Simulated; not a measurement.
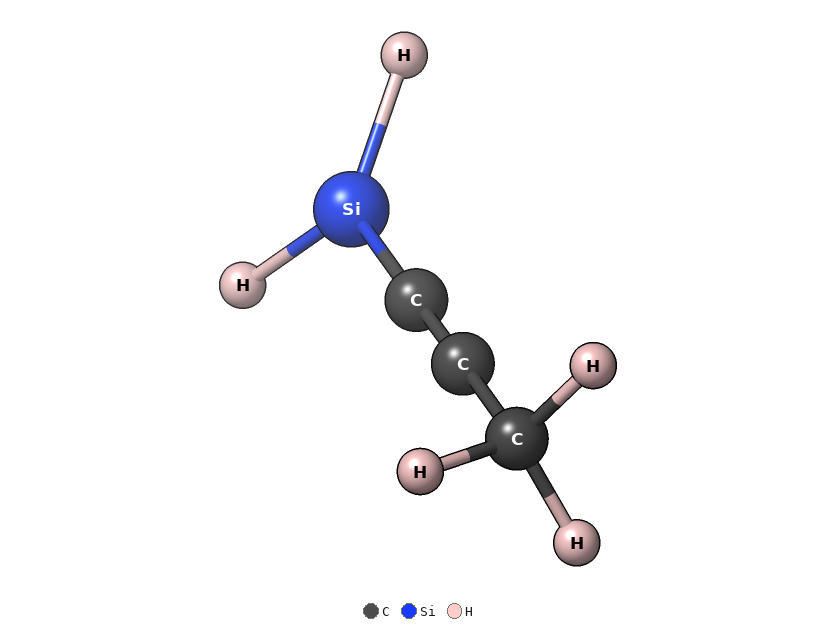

State: charge +1, singlet. The geometry was computed by an optimisation with PBE0-D4/def2-TZVP. No frequency run is at hand to confirm it as a minimum. Method: RKS PBE0-D4/def2-TZVPP.

Question: Estimate the HOMO energy (Kohn–Sham orbital).

Answer: −13.50 eV.

Question: What is the HOMO–LUMO gap?

Answer: 4.75 eV.

Question: What is the dispersion correction?

Answer: −11.0 kJ/mol.

Time and hardware: the PBE0-D4/def2-TZVPP run behind this (9 atoms in its input) needed 1.8 s on 2 threads of AMD EPYC 9R14. The host was shared, so the time is rough. The program was a development build.
